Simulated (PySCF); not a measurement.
**C3H7FOSi: geometry relaxation**

- system: C3H7FOSi
- method: PBE0-D3(BJ)/def2-SVP geometry optimisation, gas phase (PySCF 2.14.0)

It belongs to a series of runs on one base structure; here: constitutional isomer.

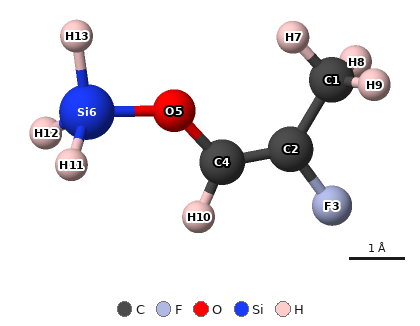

**Figure 1.** The starting structure (ball-and-stick view, seen at a tilt; atoms are numbered from 1 in the order of the input).

Results in brief

```json
{"quantity": "outcome", "value": "converged"}
{"quantity": "total energy", "value": "−582.338832 hartree"}
{"quantity": "dipole moment", "value": "1.36 D"}
{"quantity": "point group", "value": "C1"}
{"quantity": "hardware", "value": "1 CPU thread, shared host"}
{"quantity": "wall time", "value": "96 s"}
{"quantity": "peak memory", "value": "0.5 GiB"}
```

Input
```
{"job": {"xc": "PBE0", "basis": "def2-SVP", "d3": "d3bj", "grid": 1, "shake": 0.01, "kind": "geom"}, "charge": 0, "multiplicity": 1}
C      2.174540     0.283170     0.112830
C      1.217020    -0.782390    -0.297190
F      1.815420    -1.921740    -0.714830
C     -0.071740    -0.758280    -0.303880
O     -0.801490     0.319650     0.079450
Si    -2.405260     0.614320     0.176940
H      1.587320     1.172740     0.418340
H      2.816410     0.581920    -0.731330
H      2.783460    -0.020880     0.950520
H     -0.668250    -1.630850    -0.610970
H     -3.051300    -0.339110     1.103890
H     -3.016940     0.481430    -1.133400
H     -2.373390     1.983140     0.667760
```

The first line tells a small driver script what to run in PySCF; the rest is the geometry in Å.

Run as:
```bash
OMP_NUM_THREADS=1 python <driver script> task.json out
```

Output
```
step   0  E = -582.33081095  max force = 0.077267
step   1  E = -582.33810339  max force = 0.016666
step   2  E = -582.33776231  max force = 0.010350
step   3  E = -582.33857366  max force = 0.002966
step   4  E = -582.33863177  max force = 0.001338
step   5  E = -582.33865750  max force = 0.000586
step   6  E = -582.33867817  max force = 0.000580
step   7  E = -582.33868641  max force = 0.000772
step   8  E = -582.33869497  max force = 0.000690
step   9  E = -582.33870530  max force = 0.000804
step  10  E = -582.33872741  max force = 0.001556
step  11  E = -582.33875758  max force = 0.001796
step  12  E = -582.33877556  max force = 0.001082
step  13  E = -582.33879161  max force = 0.000753
step  14  E = -582.33879508  max force = 0.000747
step  15  E = -582.33880524  max force = 0.000972
step  16  E = -582.33882129  max force = 0.001030
step  17  E = -582.33883173  max force = 0.000429
optimisation converged
```

Trajectory as extended XYZ (Å, eV, eV/Å), 17 of the 18 frames kept, from step=0 to step=17
```
13
Properties=species:S:1:pos:R:3:forces:R:3 step=0 energy=-15846.02849
C     2.1745    0.2832    0.1128   -1.1813   0.6339  -0.5703
C     1.2170   -0.7824   -0.2972    3.6256  -0.2887  -0.0341
F     1.8154   -1.9217   -0.7148   -0.0377   0.1428   0.0869
C    -0.0717   -0.7583   -0.3039   -3.9732   0.0340   0.0303
O    -0.8015    0.3196    0.0795    1.6786  -0.1601  -0.0333
Si   -2.4053    0.6143    0.1769   -0.1489  -0.1366   0.3565
H     1.5873    1.1727    0.4183    0.2136  -0.2415  -0.0669
H     2.8164    0.5819   -0.7313    0.0839  -0.1206   0.0605
H     2.7835   -0.0209    0.9505    0.4966  -0.3190   0.4892
H    -0.6683   -1.6308   -0.6110    0.3740  -0.0449  -0.0688
H    -3.0513   -0.3391    1.1039   -0.2339  -0.1172   0.2424
H    -3.0169    0.4814   -1.1334   -0.4746   0.0048  -0.7299
H    -2.3734    1.9831    0.6678   -0.4226   0.6130   0.2375
13
Properties=species:S:1:pos:R:3:forces:R:3 step=1 energy=-15846.22693
C     2.1794    0.2502    0.0188    0.1965  -0.0778   0.3082
C     1.2340   -0.8565   -0.2292   -0.7137  -0.0316  -0.0272
F     1.8010   -2.0446   -0.4819    0.0650  -0.0326  -0.0473
C    -0.1112   -0.7894   -0.2199    0.8570  -0.0500   0.0142
O    -0.7291    0.3792    0.0560   -0.3433   0.2562   0.0460
Si   -2.3723    0.6980    0.1442   -0.0165  -0.0060  -0.0538
H     1.6362    1.1885    0.1813   -0.0302  -0.0150   0.0239
H     2.8622    0.3760   -0.8327    0.0781   0.0029  -0.0892
H     2.8009    0.0299    0.9117   -0.1083   0.0922  -0.1921
H    -0.6974   -1.6882   -0.4299   -0.1352  -0.0254   0.0144
H    -3.0402   -0.2347    1.1020    0.0237  -0.0356  -0.0215
H    -3.0097    0.5630   -1.2040    0.0310  -0.0249   0.0555
H    -2.5133    2.0987    0.6307    0.0960  -0.0522  -0.0311
13
Properties=species:S:1:pos:R:3:forces:R:3 step=2 energy=-15846.21764
C     2.2487    0.2210    0.0238    0.0191   0.0286   0.0226
C     1.2304   -0.8235   -0.2233   -0.0880   0.4765   0.0922
F     1.7447   -2.0279   -0.5154   -0.1406  -0.0713   0.0213
C    -0.1021   -0.6921   -0.1881   -0.2899  -0.4956  -0.1660
O    -0.7755    0.4548    0.0686    0.5322   0.1359   0.0761
Si   -2.4319    0.6783    0.1331   -0.0268  -0.0151   0.0013
H     1.7594    1.1823    0.2210   -0.0053   0.0391   0.0104
H     2.9167    0.3272   -0.8465   -0.0159   0.0104   0.0009
H     2.8792   -0.0442    0.8896   -0.0239   0.0063  -0.0206
H    -0.7046   -1.5851   -0.3911    0.0083  -0.0829  -0.0258
H    -3.0495   -0.2788    1.1002    0.0073  -0.0146  -0.0135
H    -3.0436    0.4806   -1.2156    0.0044  -0.0172   0.0090
H    -2.6313    2.0777    0.5907    0.0190   0.0001  -0.0080
13
Properties=species:S:1:pos:R:3:forces:R:3 step=3 energy=-15846.23972
C     2.2090    0.2364    0.0278   -0.0023   0.0026  -0.0417
C     1.2231   -0.8384   -0.2273    0.0564   0.1119   0.0134
F     1.7607   -2.0333   -0.5178    0.0031  -0.0477   0.0268
C    -0.1092   -0.7429   -0.2001   -0.1416  -0.1525  -0.0884
O    -0.7452    0.4234    0.0616    0.1363   0.0949   0.0678
Si   -2.3945    0.6868    0.1356   -0.0310  -0.0068   0.0097
H     1.6894    1.1826    0.2226   -0.0025   0.0053  -0.0009
H     2.8793    0.3636   -0.8386   -0.0266   0.0035   0.0137
H     2.8408   -0.0094    0.8963    0.0038  -0.0157   0.0167
H    -0.7140   -1.6357   -0.4036    0.0161   0.0187  -0.0035
H    -3.0280   -0.2566    1.1058   -0.0042  -0.0100  -0.0094
H    -3.0181    0.5029   -1.2090   -0.0091  -0.0150  -0.0012
H    -2.5526    2.0907    0.5937    0.0017   0.0109  -0.0030
13
Properties=species:S:1:pos:R:3:forces:R:3 step=4 energy=-15846.24130
C     2.2005    0.2375    0.0253    0.0023   0.0068   0.0153
C     1.2212   -0.8418   -0.2304    0.0036  -0.0136   0.0157
F     1.7651   -2.0403   -0.4972   -0.0071  -0.0010  -0.0248
C    -0.1123   -0.7483   -0.2152    0.0134  -0.0420   0.0032
O    -0.7349    0.4232    0.0607    0.0216   0.0688   0.0043
Si   -2.3844    0.6901    0.1414   -0.0297  -0.0092  -0.0061
H     1.6758    1.1837    0.2065    0.0018  -0.0016   0.0032
H     2.8779    0.3598   -0.8351   -0.0021   0.0009  -0.0057
H     2.8233   -0.0009    0.9032   -0.0001  -0.0003  -0.0051
H    -0.7205   -1.6365   -0.4228   -0.0082   0.0022   0.0038
H    -3.0169   -0.2581    1.1079    0.0012  -0.0023  -0.0025
H    -3.0140    0.5086   -1.2013   -0.0034  -0.0065   0.0026
H    -2.5404    2.0933    0.6040    0.0066  -0.0020  -0.0039
13
Properties=species:S:1:pos:R:3:forces:R:3 step=5 energy=-15846.24200
C     2.2012    0.2346    0.0290    0.0034  -0.0054  -0.0038
C     1.2195   -0.8415   -0.2320   -0.0014  -0.0296  -0.0009
F     1.7576   -2.0398   -0.5126    0.0060   0.0145   0.0052
C    -0.1134   -0.7444   -0.2135   -0.0060   0.0052  -0.0096
O    -0.7314    0.4312    0.0604    0.0181   0.0301   0.0154
Si   -2.3825    0.6910    0.1410   -0.0249  -0.0109  -0.0016
H     1.6783    1.1794    0.2221    0.0004  -0.0049   0.0015
H     2.8735    0.3646   -0.8344    0.0022   0.0035  -0.0024
H     2.8285   -0.0126    0.9009    0.0049  -0.0035  -0.0003
H    -0.7261   -1.6292   -0.4220   -0.0023   0.0005  -0.0034
H    -3.0080   -0.2520    1.1171   -0.0003   0.0027   0.0019
H    -3.0141    0.4908   -1.1980   -0.0003  -0.0024   0.0000
H    -2.5426    2.0982    0.5891    0.0002   0.0001  -0.0018
13
Properties=species:S:1:pos:R:3:forces:R:3 step=6 energy=-15846.24257
C     2.2071    0.2269    0.0326   -0.0172   0.0080  -0.0100
C     1.2154   -0.8386   -0.2352    0.0297  -0.0219  -0.0057
F     1.7462   -2.0377   -0.5261   -0.0098  -0.0016   0.0125
C    -0.1166   -0.7322   -0.2164   -0.0196   0.0298  -0.0130
O    -0.7290    0.4471    0.0600    0.0190  -0.0116   0.0120
Si   -2.3834    0.6920    0.1431   -0.0131  -0.0080   0.0012
H     1.6919    1.1730    0.2392    0.0027   0.0018   0.0023
H     2.8757    0.3622   -0.8330   -0.0014   0.0004   0.0014
H     2.8369   -0.0348    0.8983    0.0043  -0.0069   0.0017
H    -0.7357   -1.6116   -0.4298    0.0067  -0.0010  -0.0067
H    -2.9957   -0.2436    1.1346    0.0002   0.0073   0.0055
H    -3.0179    0.4631   -1.1899    0.0033   0.0012  -0.0019
H    -2.5544    2.1044    0.5696   -0.0048   0.0025   0.0009
13
Properties=species:S:1:pos:R:3:forces:R:3 step=7 energy=-15846.24279
C     2.2125    0.2171    0.0368    0.0091  -0.0226  -0.0087
C     1.2119   -0.8373   -0.2413   -0.0313   0.0063   0.0014
F     1.7259   -2.0419   -0.5389    0.0201   0.0176   0.0111
C    -0.1190   -0.7157   -0.2256   -0.0304   0.0331  -0.0038
O    -0.7246    0.4665    0.0577    0.0128  -0.0397  -0.0031
Si   -2.3826    0.6943    0.1483    0.0040  -0.0003   0.0015
H     1.7061    1.1652    0.2562   -0.0033  -0.0050   0.0006
H     2.8801    0.3576   -0.8287    0.0038   0.0021   0.0014
H     2.8421   -0.0612    0.8976    0.0056   0.0000  -0.0011
H    -0.7450   -1.5880   -0.4482    0.0055  -0.0058  -0.0073
H    -2.9771   -0.2286    1.1621    0.0016   0.0090   0.0070
H    -3.0223    0.4291   -1.1757    0.0065   0.0033  -0.0012
H    -2.5676    2.1130    0.5467   -0.0039   0.0019   0.0022
13
Properties=species:S:1:pos:R:3:forces:R:3 step=8 energy=-15846.24302
C     2.2136    0.2105    0.0398   -0.0010   0.0004   0.0032
C     1.2086   -0.8373   -0.2458   -0.0059   0.0049   0.0026
F     1.7224   -2.0410   -0.5465   -0.0039  -0.0034   0.0021
C    -0.1221   -0.7111   -0.2341    0.0071   0.0210  -0.0011
O    -0.7231    0.4724    0.0532   -0.0157  -0.0355  -0.0063
Si   -2.3816    0.6977    0.1523    0.0128   0.0059   0.0026
H     1.7112    1.1590    0.2664    0.0008  -0.0002   0.0015
H     2.8820    0.3549   -0.8245    0.0013  -0.0001  -0.0009
H     2.8425   -0.0769    0.8983   -0.0001  -0.0001  -0.0038
H    -0.7497   -1.5804   -0.4636   -0.0001  -0.0017  -0.0062
H    -2.9672   -0.2116    1.1833    0.0005   0.0063   0.0049
H    -3.0277    0.4125   -1.1643    0.0046   0.0018   0.0002
H    -2.5685    2.1213    0.5325   -0.0004   0.0006   0.0012
13
Properties=species:S:1:pos:R:3:forces:R:3 step=10 energy=-15846.24391
C     2.2136    0.1646    0.0665   -0.0025   0.0227   0.0163
C     1.1915   -0.8471   -0.2814    0.0277   0.0151   0.0157
F     1.6897   -2.0506   -0.6064   -0.0263  -0.0325  -0.0250
C    -0.1360   -0.6901   -0.3050    0.0783  -0.0552   0.0075
O    -0.7170    0.4962    0.0029   -0.0800   0.0281  -0.0089
Si   -2.3682    0.7299    0.1833    0.0419   0.0234   0.0095
H     1.7278    1.1106    0.3354    0.0046   0.0053  -0.0013
H     2.8955    0.3395   -0.7818   -0.0081  -0.0044  -0.0038
H     2.8282   -0.1786    0.9149   -0.0107  -0.0019  -0.0012
H    -0.7723   -1.5376   -0.5873   -0.0165   0.0189   0.0000
H    -2.8872   -0.0601    1.3399   -0.0067  -0.0109  -0.0082
H    -3.0801    0.3090   -1.0607   -0.0112  -0.0084   0.0048
H    -2.5448    2.1846    0.4266    0.0096   0.0000  -0.0056
13
Properties=species:S:1:pos:R:3:forces:R:3 step=11 energy=-15846.24473
C     2.2100    0.1132    0.0945   -0.0001   0.0237   0.0148
C     1.1727   -0.8580   -0.3174    0.0269   0.0125   0.0159
F     1.6494   -2.0621   -0.6714   -0.0246  -0.0293  -0.0300
C    -0.1489   -0.6655   -0.3764    0.0923  -0.0799   0.0085
O    -0.7104    0.5250   -0.0515   -0.0789   0.0491  -0.0045
Si   -2.3486    0.7663    0.2153    0.0454   0.0283   0.0054
H     1.7401    1.0545    0.4048    0.0040   0.0061  -0.0042
H     2.9071    0.3174   -0.7349   -0.0105  -0.0063  -0.0040
H     2.8063   -0.2859    0.9312   -0.0140  -0.0023   0.0023
H    -0.7959   -1.4853   -0.7121   -0.0249   0.0261   0.0053
H    -2.7848    0.1077    1.4828   -0.0057  -0.0195  -0.0101
H    -3.1265    0.2053   -0.9300   -0.0170  -0.0091   0.0085
H    -2.5300    2.2376    0.3121    0.0070   0.0006  -0.0080
13
Properties=species:S:1:pos:R:3:forces:R:3 step=12 energy=-15846.24522
C     2.2061    0.0870    0.1062    0.0022   0.0133   0.0072
C     1.1630   -0.8652   -0.3346    0.0145  -0.0029   0.0044
F     1.6272   -2.0703   -0.7025   -0.0108  -0.0094  -0.0176
C    -0.1546   -0.6544   -0.4098    0.0487  -0.0557   0.0117
O    -0.7060    0.5397   -0.0793   -0.0424   0.0439  -0.0086
Si   -2.3349    0.7870    0.2313    0.0260   0.0141   0.0045
H     1.7425    1.0267    0.4307    0.0026   0.0028  -0.0048
H     2.9122    0.3010   -0.7129   -0.0055  -0.0068  -0.0014
H     2.7899   -0.3352    0.9401   -0.0083  -0.0012   0.0046
H    -0.8098   -1.4580   -0.7681   -0.0139   0.0167   0.0051
H    -2.7260    0.1883    1.5424   -0.0046  -0.0133  -0.0049
H    -3.1463    0.1635   -0.8575   -0.0128  -0.0014   0.0050
H    -2.5231    2.2603    0.2609    0.0042  -0.0001  -0.0051
13
Properties=species:S:1:pos:R:3:forces:R:3 step=13 energy=-15846.24565
C     2.2045    0.0855    0.1036    0.0010  -0.0082  -0.0046
C     1.1637   -0.8711   -0.3332   -0.0046  -0.0159  -0.0111
F     1.6256   -2.0779   -0.6992    0.0077   0.0164   0.0043
C    -0.1537   -0.6609   -0.4079   -0.0387   0.0038   0.0181
O    -0.7055    0.5361   -0.0839    0.0233   0.0239  -0.0147
Si   -2.3305    0.7940    0.2310   -0.0117  -0.0147   0.0094
H     1.7392    1.0292    0.4138    0.0001  -0.0029  -0.0038
H     2.9149    0.2892   -0.7143    0.0050  -0.0056   0.0018
H     2.7816   -0.3275    0.9466    0.0035   0.0009   0.0043
H    -0.8142   -1.4627   -0.7599    0.0111  -0.0057  -0.0037
H    -2.7245    0.1806    1.5347   -0.0016   0.0028   0.0014
H    -3.1549    0.1875   -0.8584    0.0007   0.0055  -0.0019
H    -2.5059    2.2684    0.2740    0.0042  -0.0005   0.0005
13
Properties=species:S:1:pos:R:3:forces:R:3 step=14 energy=-15846.24575
C     2.2036    0.0701    0.1063   -0.0006  -0.0109  -0.0057
C     1.1569   -0.8757   -0.3403   -0.0093  -0.0092  -0.0103
F     1.6105   -2.0844   -0.7101    0.0086   0.0163   0.0076
C    -0.1583   -0.6540   -0.4210   -0.0384   0.0217   0.0183
O    -0.7024    0.5472   -0.0973    0.0363  -0.0043  -0.0190
Si   -2.3230    0.8062    0.2388   -0.0211  -0.0137   0.0097
H     1.7448    1.0168    0.4169   -0.0008  -0.0025  -0.0032
H     2.9203    0.2702   -0.7068    0.0066  -0.0052   0.0023
H     2.7719   -0.3509    0.9513    0.0031   0.0012   0.0026
H    -0.8236   -1.4482   -0.7807    0.0078  -0.0095  -0.0043
H    -2.6966    0.2133    1.5580    0.0021   0.0063   0.0016
H    -3.1631    0.1792   -0.8268    0.0057   0.0071  -0.0037
H    -2.5005    2.2806    0.2587    0.0000   0.0028   0.0041
13
Properties=species:S:1:pos:R:3:forces:R:3 step=15 energy=-15846.24602
C     2.1992    0.0313    0.1078   -0.0033  -0.0095  -0.0045
C     1.1382   -0.8905   -0.3547   -0.0135   0.0090  -0.0037
F     1.5722   -2.1057   -0.7252    0.0064   0.0034   0.0071
C    -0.1713   -0.6417   -0.4494   -0.0214   0.0430   0.0115
O    -0.6949    0.5714   -0.1322    0.0474  -0.0500  -0.0206
Si   -2.3019    0.8407    0.2573   -0.0353  -0.0067   0.0050
H     1.7584    0.9909    0.4044   -0.0012  -0.0006  -0.0006
H     2.9359    0.2080   -0.6927    0.0061  -0.0028   0.0026
H     2.7408   -0.3987    0.9659    0.0009   0.0009  -0.0010
H    -0.8480   -1.4204   -0.8211   -0.0016  -0.0107  -0.0027
H    -2.6305    0.2811    1.6028    0.0094   0.0102   0.0025
H    -3.1820    0.1885   -0.7603    0.0121   0.0078  -0.0060
H    -2.4756    2.3155    0.2442   -0.0060   0.0059   0.0103
13
Properties=species:S:1:pos:R:3:forces:R:3 step=16 energy=-15846.24646
C     2.1907   -0.0112    0.1073   -0.0027  -0.0035  -0.0022
C     1.1158   -0.9093   -0.3697   -0.0104   0.0172   0.0033
F     1.5298   -2.1327   -0.7343    0.0032  -0.0093   0.0021
C    -0.1869   -0.6325   -0.4808   -0.0005   0.0351   0.0022
O    -0.6873    0.5932   -0.1746    0.0302  -0.0530  -0.0126
Si   -2.2751    0.8817    0.2768   -0.0317  -0.0015  -0.0003
H     1.7702    0.9644    0.3797   -0.0005   0.0008   0.0018
H     2.9515    0.1323   -0.6770    0.0032   0.0009   0.0018
H     2.6988   -0.4437    0.9846   -0.0009  -0.0004  -0.0029
H    -0.8754   -1.3967   -0.8612   -0.0061  -0.0056  -0.0007
H    -2.5517    0.3502    1.6452    0.0112   0.0083   0.0024
H    -3.2008    0.2174   -0.6913    0.0111   0.0063  -0.0055
H    -2.4392    2.3573    0.2423   -0.0061   0.0048   0.0107
13
Properties=species:S:1:pos:R:3:forces:R:3 step=17 energy=-15846.24675
C     2.1877   -0.0202    0.1048   -0.0017  -0.0004  -0.0011
C     1.1101   -0.9152   -0.3719   -0.0032   0.0114   0.0048
F     1.5206   -2.1418   -0.7300   -0.0012  -0.0076  -0.0009
C    -0.1912   -0.6335   -0.4869    0.0053   0.0107  -0.0005
O    -0.6864    0.5950   -0.1863    0.0124  -0.0221  -0.0054
Si   -2.2685    0.8926    0.2803   -0.0135   0.0000   0.0005
H     1.7724    0.9610    0.3647   -0.0003   0.0004   0.0020
H     2.9560    0.1098   -0.6746    0.0001   0.0019   0.0004
H     2.6859   -0.4477    0.9902   -0.0011  -0.0012  -0.0022
H    -0.8823   -1.3968   -0.8648   -0.0037  -0.0011  -0.0012
H    -2.5340    0.3580    1.6496    0.0050   0.0028   0.0009
H    -3.2063    0.2397   -0.6835    0.0047   0.0033  -0.0025
H    -2.4235    2.3695    0.2553   -0.0029   0.0016   0.0052
```

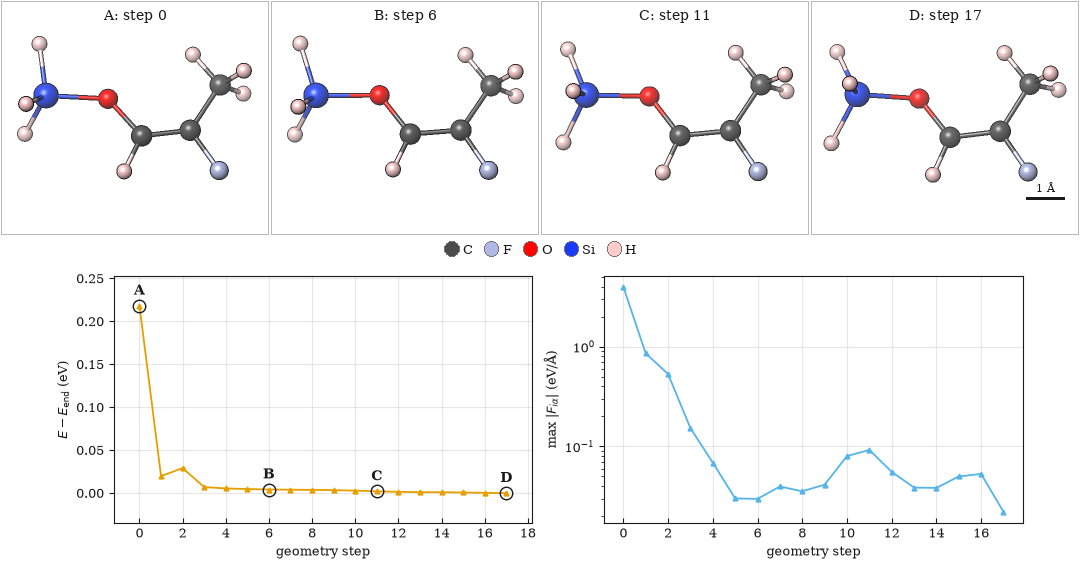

**Figure 2.** Frames of the relaxation (ball-and-stick view, seen at a tilt) above the curves, on which the letters mark them (steps are counted from 0).

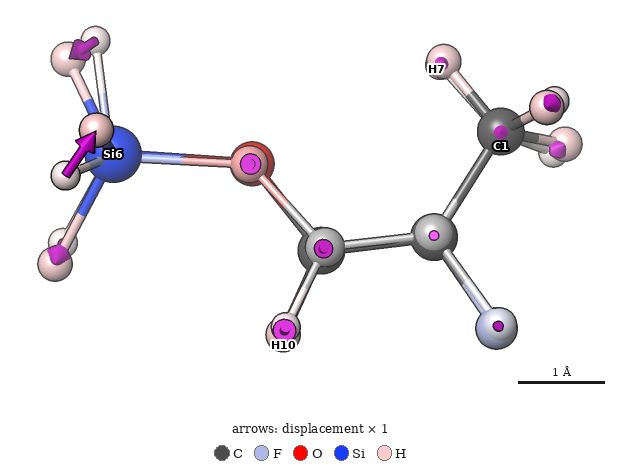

**Figure 3.** Start (faint) and end (solid) with the displacements as pink arrows, at true length (ball-and-stick view, seen at a tilt). The two geometries are laid on each other by the best rigid fit. The atom that moves furthest after the best rigid fit is H11 (0.66 Å). By element the largest moves are H 0.66 Å, O 0.33 Å, C 0.28 Å, F 0.10 Å, Si 0.06 Å. Distances before and after: C2–C4 1.289 → 1.336 Å, Si6–H12 1.452 → 1.495 Å, O5–Si6 1.634 → 1.676 Å, C1–H9 1.079 → 1.102 Å. Among the angles that change: C4–O5–Si6 133.5° → 124.5°, O5–Si6–H13 99.7° → 105.7°, O5–C4–H10 114.7° → 118.4°. The energy falls by 0.218 eV in 17 geometry steps. The largest force component goes from 4 to 0.022 eV/Å. (Atoms are counted from 1 in the order of the input.)

Hardware: one thread of Arm Neoverse V1. The machine was shared with other jobs.
